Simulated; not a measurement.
**GeH$_{6}$O$_{2}$Si (SMILES O[SiH](O)[GeH3]): density, localisation and related maps**

The calculation's input:

```
crystal:
  periodic: [false, false, false]
  atoms:
    - {symbol: O, position_ang: [-1.523229, 1.358451, 0.202314]}
    - {symbol: Si, position_ang: [0.066069, 0.939834, 0.256745]}
    - {symbol: O, position_ang: [0.951449, 1.530695, -0.996714]}
    - {symbol: Ge, position_ang: [0.266520, -1.440809, 0.326269]}
    - {symbol: H, position_ang: [-2.113504, 0.865173, -0.368002]}
    - {symbol: H, position_ang: [0.600140, 1.615278, 1.456736]}
    - {symbol: H, position_ang: [0.925236, 1.074724, -1.838387]}
    - {symbol: H, position_ang: [-0.310063, -2.051868, -0.970214]}
    - {symbol: H, position_ang: [-0.512821, -2.050477, 1.503917]}
    - {symbol: H, position_ang: [1.733303, -1.892100, 0.430235]}
basis:
  gaussian: {orbitals: def2-TZVPP}
hamiltonian: {xc: pbe0, dispersion: d4}
output: {orbitals: {seedname: orbitals}}
```

Launched as:

```sh
dft run in.yaml --threads 4 --pin off --events-out ev --progress --plain --max-ram 10444MiB
```

Geometry: PBE0-D4/def2-TZVP.

Method: RKS PBE0-D4/def2-TZVPP.

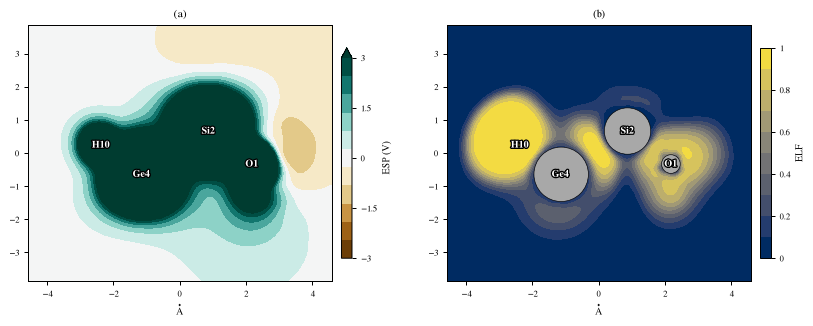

Figure 1. (a) electrostatic potential; (b) electron localisation function on the plane of atoms Si2, Ge4 and H10. Grey discs cover the atomic cores in the ELF map.

Question: Describe what can be read from this map.

Answer:
- Atoms in the plane: O, Si, Ge and H.
- Si–O (1.64 Å): the ELF peaks at about 0.85 between the atoms (a shared but strongly polarised pair).
- Si–Ge (2.39 Å): the ELF peaks at about 0.95 between the atoms: localised, covalent bonding.
- Ge–H (1.54 Å): the ELF climbs to about 1 towards the hydrogen.
- The ELF also peaks beside O1, away from the bonds: lone-pair regions.
- In this plane, outside the dense part of the molecule, the potential is most negative (−1.3 V) near O1.

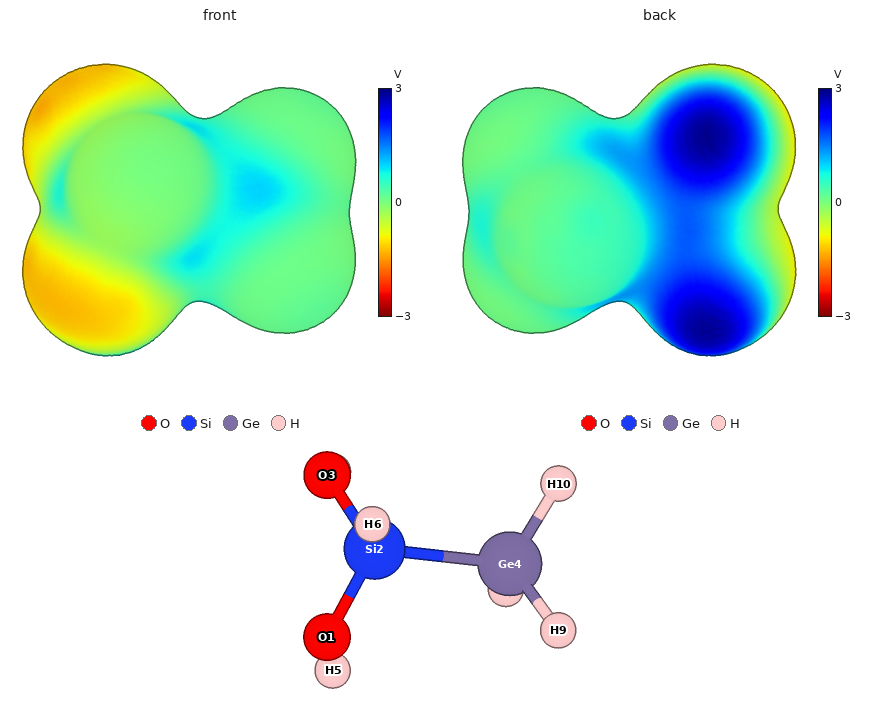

Figure 2. The molecular electrostatic potential painted on the density surface at 0.002 e/bohr³, seen from the front and from behind; the colour scale runs from red (negative) to blue (positive). The bare structure is drawn below in the same view.

Question: Where is the surface potential most negative and most positive?

Answer: The most negative region (about −1.3 V) lies over O1 and O3, the most positive (about +2.9 V) over H5 and H7.

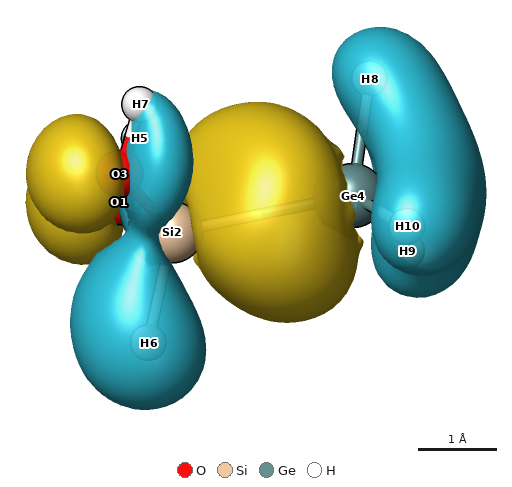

Figure 3. The HOMO at ±0.08 Å⁻³ᐟ² (yellow and cyan are the two phases), seen from one side.

Question: Describe this orbital and give its energy.

Answer: Its weight (Hirshfeld) is mainly on Ge4 (about 35 %), Si2 (about 25 %), O1 (about 10 %), O3 (about 10 %) and H6 (about 5 %). Its energy is −7.78 eV.

The PBE0-D4/def2-TZVPP single point behind this (10 atoms in its input) needed 2.9 s (wall time) on 4 threads of Arm Neoverse V1. The host was shared, and the program was a development build.
